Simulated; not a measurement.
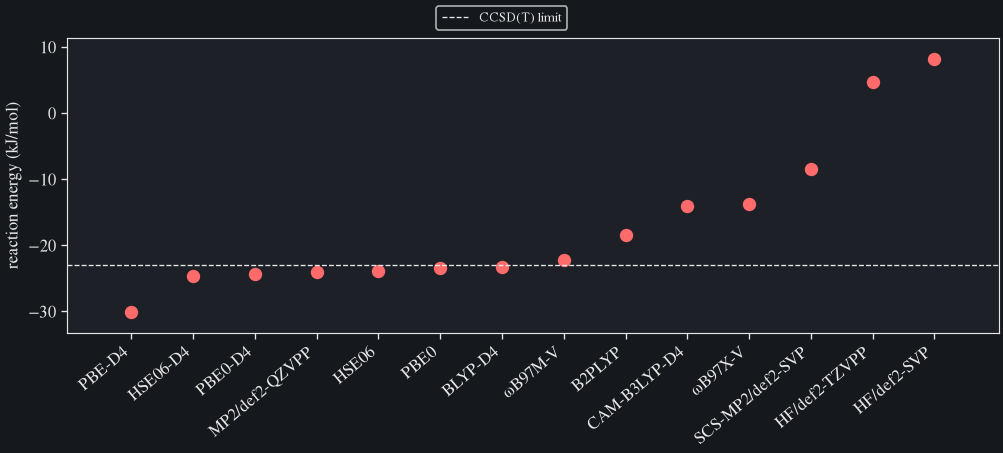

Electronic reaction energy of CH₆B₂ (BBC) + CH₄BISi (IB1C[SiH2]1) → CH₅B₂I (BB(C)I) + CH₅BSi (B1C[SiH2]1) (SMILES in brackets) at several levels (functionals in def2-TZVPP unless a basis is named), isolated molecules at PBE0-D4 triple-zeta geometries, minima by their frequencies, no zero-point or thermal terms. The line is frozen-core CCSD(T) at the basis limit (MP2 extrapolated from triple and quadruple zeta, plus CCSD(T) less MP2 in a smaller set). B2PLYP holds a correlation term that converges slowly with the basis, so part of the distance to the limit is basis error. No dispersion term is added to HSE06, PBE0 and B2PLYP. The distance of MP2/def2-QZVPP, SCS-MP2/def2-SVP and HF/def2-SVP to the limit includes basis error. Core potentials past Kr.

**What do zero-point energy and temperature add?**

Zero-point change 2.8 kJ/mol; at 298.15 K and 1 bar the CCSD(T) limit plus thermal terms gives an enthalpy of reaction of −21.0 and a free energy of −20.7 kJ/mol (harmonic PBE0-D4 modes, ideal gas).

**Give the values.**

| level | kJ/mol | less CCSD(T) limit |
| --- | --- | --- |
| PBE-D4 | −30.1 | −7.1 |
| HSE06-D4 | −24.7 | −1.6 |
| PBE0-D4 | −24.4 | −1.4 |
| MP2/def2-QZVPP | −24.0 | −1.0 |
| HSE06 | −23.9 | −0.8 |
| PBE0 | −23.5 | −0.5 |
| BLYP-D4 | −23.2 | −0.2 |
| ωB97M-V | −22.3 | 0.7 |
| B2PLYP | −18.5 | 4.5 |
| CAM-B3LYP-D4 | −14.1 | 9.0 |
| ωB97X-V | −13.8 | 9.3 |
| SCS-MP2/def2-SVP | −8.4 | 14.6 |
| HF/def2-TZVPP | 4.7 | 27.8 |
| HF/def2-SVP | 8.2 | 31.2 |
| CCSD(T) limit | −23.0 | 0.0 |

Known limits of this run: outer-core shells are correlated without core-valence functions, which makes the correlated values less sure; spin-orbit coupling is left out, and with I it can shift these values.
